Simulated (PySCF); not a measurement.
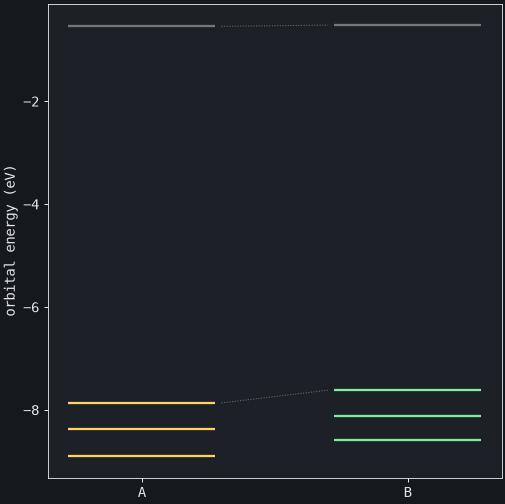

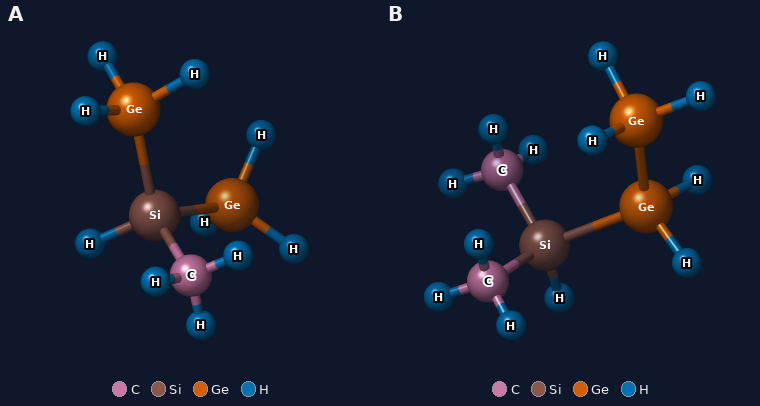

Related molecules: A is CH₁₀Ge₂Si, SMILES C[SiH]([GeH3])[GeH3], singlet; B is C₂H₁₂Ge₂Si, SMILES C[SiH](C)[GeH2][GeH3], singlet. Frontier orbital energies, B3LYP/def2-SVPD in PySCF, at a GFN2-xTB geometry (no frequency check); drawn are at most three filled levels and, in grey, the LUMO with any level within 0.03 eV of it; dotted lines join the HOMOs and the LUMOs.

What does the change do to the frontier levels?

Answer. From A to B the HOMO rises by 0.25 eV and the LUMO hardly moves, so the separation goes from 7.32 to 7.10 eV.

Limits of at least one run: one conformer of a flexible molecule; the tight-binding geometry is rougher than a DFT one and adds to the error.

Cost: of two timed runs behind this (TDDFT B3LYP/def2-SVPD; inputs of 14 to 17 atoms), the shorter took 68 s of wall time and the longer 1.8 min, on one thread of Arm Neoverse N1. The hosts were shared, so the times are rough.
